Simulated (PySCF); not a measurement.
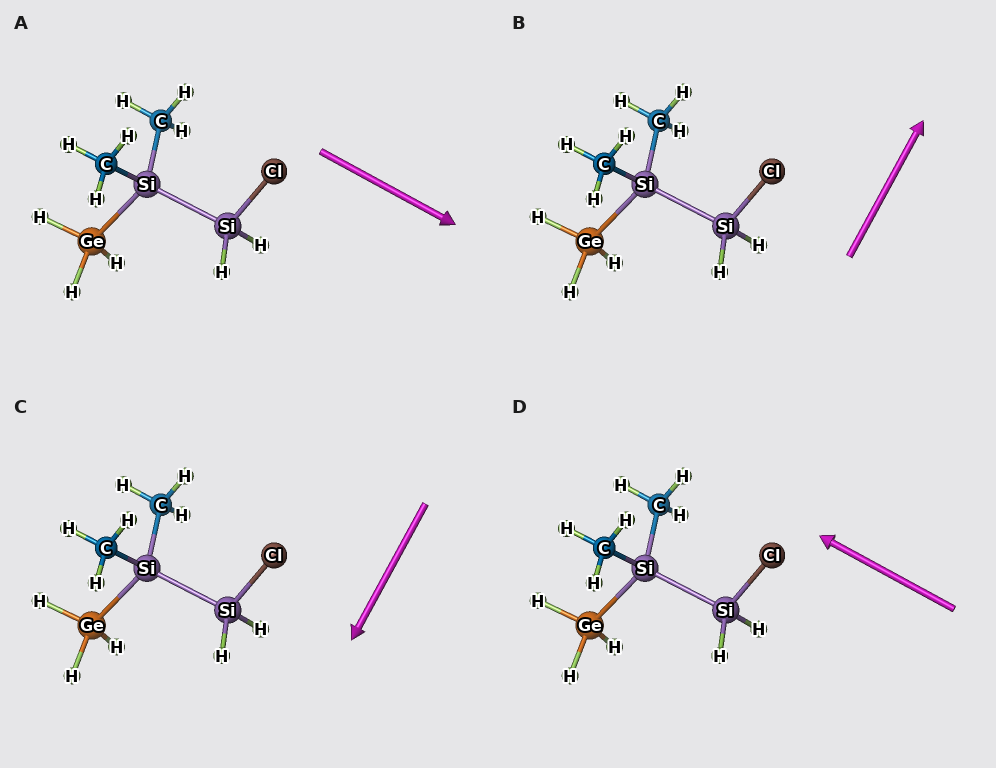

The same molecule four times, each with an arrow. Computed geometry: GFN2-xTB optimisation. No frequency run is at hand to confirm it as a minimum. Method: ωB97X-D/def2-SVPD, gas phase (PySCF 2.14.0).

> Which arrow points along the dipole moment, from the negative to the positive end?

D. The dipole moment is 1.07 D.

The geometry is semi-empirical. Around Ge, Si such bond lengths and angles can be off by a tenth of an ångström or more and by several degrees, and values that hang on the shape move with them.

Time and hardware: the TDDFT wB97X-D/def2-SVPD run behind this (17 atoms in its input) needed 2.3 min on one thread of Arm Neoverse N1, with a peak memory of 1.1 GiB. The host was shared with other jobs, which can slow a run.
